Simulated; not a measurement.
## Electronic structure of AlBrHNO in real space

```tsv
atom	x (Å)	y (Å)	z (Å)
Al	-0.9026	-0.2304	0.9638
Br	-0.6017	-2.2576	1.8237
N	-1.2896	1.4125	0.5378
O	-0.2097	0.5194	-0.5407
H	0.5976	1.0452	-0.5021
```

Geometry: PBE0-D3(BJ)/def2-SVP.

Level of theory: isolated molecule in a Gaussian basis; Kohn-Sham density functional theory, functional PBE0.

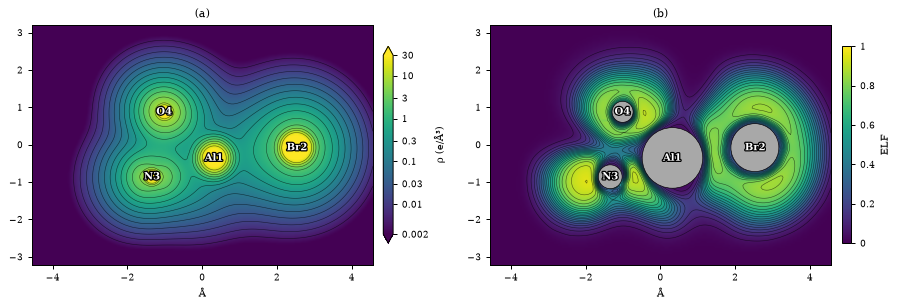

Figure 1. (a) total electron density; (b) electron localisation function on the plane of atoms Br2, Al1 and O4. Grey discs cover the atomic cores in the ELF map.

Interpret the plot.

- The plane passes through Al, Br, N and O nuclei.
- Al–N (1.74 Å): the density is about 0.87 e/Å³ at the midpoint; the ELF peaks at about 0.90 in the valence shell of N, 0.6 Å from its nucleus, and is about 0.50 at the midpoint.
- Al–O (1.82 Å): ρ is about 0.68 e/Å³ halfway; the ELF peaks at about 0.85 in the valence shell of O, 0.6 Å from its nucleus, and is about 0.40 at the midpoint.
- Al–Br (2.22 Å): ρ at the midpoint is about 0.7 e/Å³; the ELF peaks at about 0.85 in the valence shell of Br, 1.1 Å from its nucleus, and is about 0.80 at the midpoint.
- The ELF also peaks beside Br2 and N3, away from the bonds: lone-pair regions.

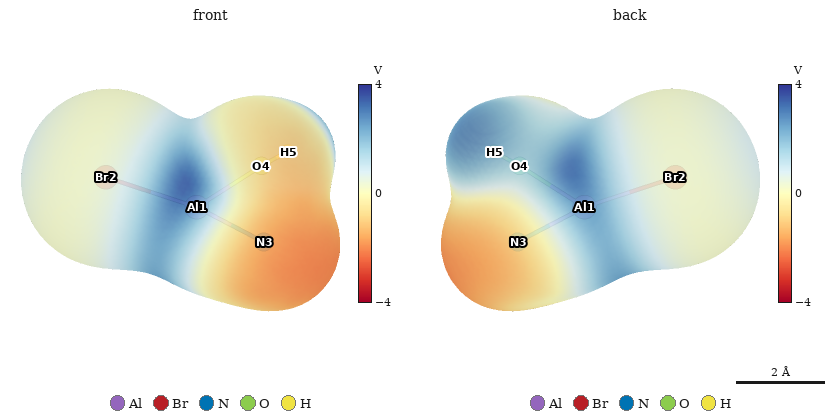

Figure 2. The molecular electrostatic potential painted on the density surface at 0.002 e/bohr³, seen from the front and from behind; the colour scale runs from red (negative) to blue (positive).

Which sites attract a positive test charge, and which a negative one?

A positive charge is drawn to the negative regions and a negative charge to the positive ones. The most negative region (about −2.1 V, or −48 kcal/mol for a unit charge) lies over N3, the most positive (about +3.3 V, or +76 kcal/mol for a unit charge) over Al1. Br2 shows a σ-hole: about +0.8 V, or +18 kcal/mol for a unit charge at the tip opposite its bond, against about +0.3 V on its flanks. N3 is a likely acceptor of a hydrogen bond.

What dipole moment does the calculation give?

Its dipole moment is 2.98 D.

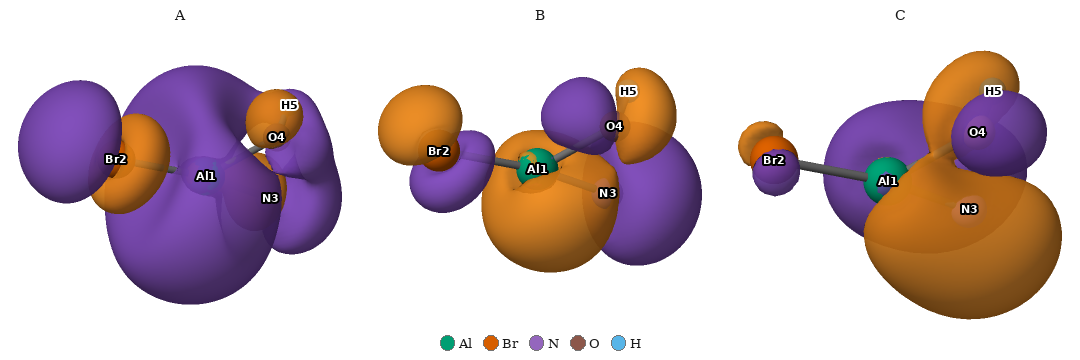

Figure 3. Three frontier orbitals at ±0.05 Å⁻³ᐟ² (orange and purple are the two phases), in no order.

Which picture is the HOMO−1, the HOMO and the LUMO?

B is the HOMO−1 (−7.55 eV). Its weight (Hirshfeld) is mainly on N3 (about 70 %), Al1 (about 20 %) and O4 (about 10 %). C is the HOMO (−6.46 eV). It lies mainly on N3 (about 70 %), Al1 (about 15 %) and O4 (about 10 %). A is the LUMO (−1.98 eV). Its weight (Hirshfeld) is mainly on Al1 (about 55 %), Br2 (about 25 %) and N3 (about 15 %).

What is the HOMO–LUMO gap?

4.48 eV between the orbital energies.

The run behind this (5 atoms in its input) needed 8.1 s on one thread of Intel Xeon Platinum 8488C (Sapphire Rapids). Launch command: `dft run input.yaml --threads 1 --pin off --max-ram 2610MiB --events-out events.jsonl --progress --plain --runs-dir runs`. The host was shared, so the time is rough. The program was a development build.
